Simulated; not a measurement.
Consider Zr2COS MXene bilayer, AA.

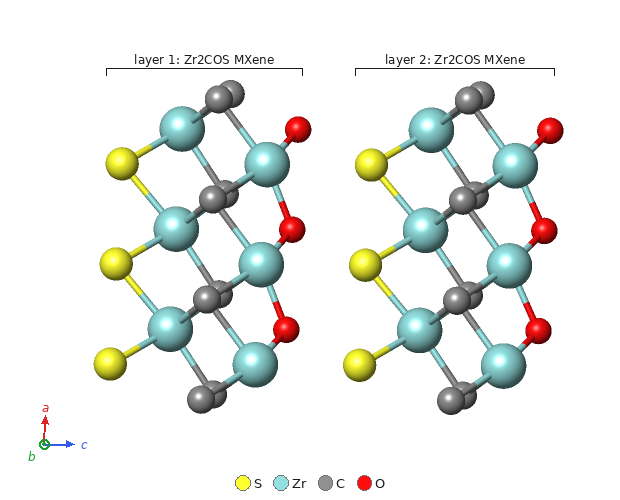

The structure (sulfur yellow, zirconium light teal, carbon grey, oxygen red). 3×1×1 cells are drawn. Some periodic images of atoms are drawn too.

The cell holds 10 atoms: 2 S, 4 Zr, 2 C and 2 O. Cell: a = 3.340 Å, b = 3.340 Å, c = 30.586 Å, α = 90.0°, β = 90.0°, γ = 120.0°. Regions: layer 1: Zr2COS MXene, 5 atoms (1 S, 2 Zr, 1 C and 1 O); layer 2: Zr2COS MXene, 5 atoms (1 S, 2 Zr, 1 C and 1 O). Vacuum lies along c.

```xyz
10
Lattice="3.3404 0.0000 0.0000 -1.6702 2.8929 0.0000 0.0000 0.0000 30.5859" Properties=species:S:1:pos:R:3
S     0.0000    1.9286    9.0000
Zr    1.6702    0.9643   10.6150
C     0.0000    0.0000   11.8829
Zr    0.0000    1.9286   13.3246
O     1.6702    0.9643   14.0700
S     0.0000    1.9286   16.4319
Zr    1.6702    0.9643   18.0438
C     0.0000    0.0000   19.3344
Zr    0.0000    1.9286   20.7216
O     1.6702    0.9643   21.5859
```

Method: plane-wave DFT, LDA, built-in PAW. Settings: cutoff 420 eV, 18×18×1 k-mesh, smearing width 0.02585 eV, 2 layers, stack Zr2COS MXene bilayer (AA). The main runs have no spin polarisation; a magnetic state could lie lower and would change these results. Spin-orbit coupling is left out.

Question: What does the calculation give for the electronic bands?

An even count of 80 valence electrons could fill 40 bands, but bands overlap in energy here, so the system is a metal. Of the bands kept, 5 cross the Fermi level on this path.

Electronic bands along the path, in eV, zero at the Fermi level:

```tsv
point	band 37	band 38	band 39	band 40	band 41	band 42	band 43	band 44
Γ	0.01	0.01	0.63	0.63	1.10	1.10	1.33	1.63
M	-1.71	-1.01	-0.97	-0.44	-0.24	0.56	2.40	3.11
K	-2.26	-2.21	-1.88	-1.56	1.67	1.92	2.11	2.73
Γ	0.01	0.01	0.63	0.63	1.10	1.10	1.33	1.63
```

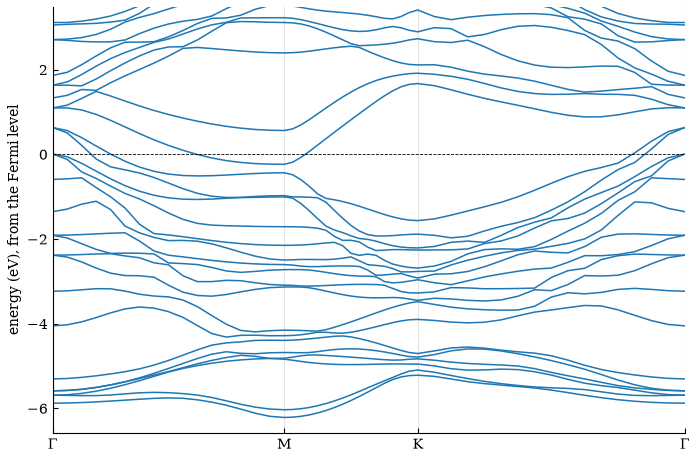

Electronic bands along the path.

Measured cost of this study's runs, whether or not they are used above (LDA, Zr2CSO, 10 atoms, cutoff 420 eV), all on 4 threads of Intel Xeon Platinum 8488C (Sapphire Rapids), shared host:

| run | k-mesh | runs | wall time |
| --- | --- | --- | --- |
| cell relaxation | 12×12×1 | 1 | 2.8 min |
| SCF, bands and DOS | 18×18×1 | 2 | 37 to 43 s each |
| SCF and bands | 18×18×1 | 3 | 22 to 25 s each |
| SCF and bands (altered settings) | 18×18×1 | 2 | 21 to 25 s each |

[Logs are printed without paths, hosts, clocks, repeated set-up lines and the standing remarks that a program may print on its own settings, such as how far it seeks lower states.]

[Hosts, paths, dates, database ids (printed as entryN), source tags and the programs' standing remarks are cut or masked in the printed files.]

[Maps of the electrostatic potential energy from the program leave out the sawtooth potential of an applied field or a dipole correction, so their vacuum need not be flat; planar profiles and work functions include it.]
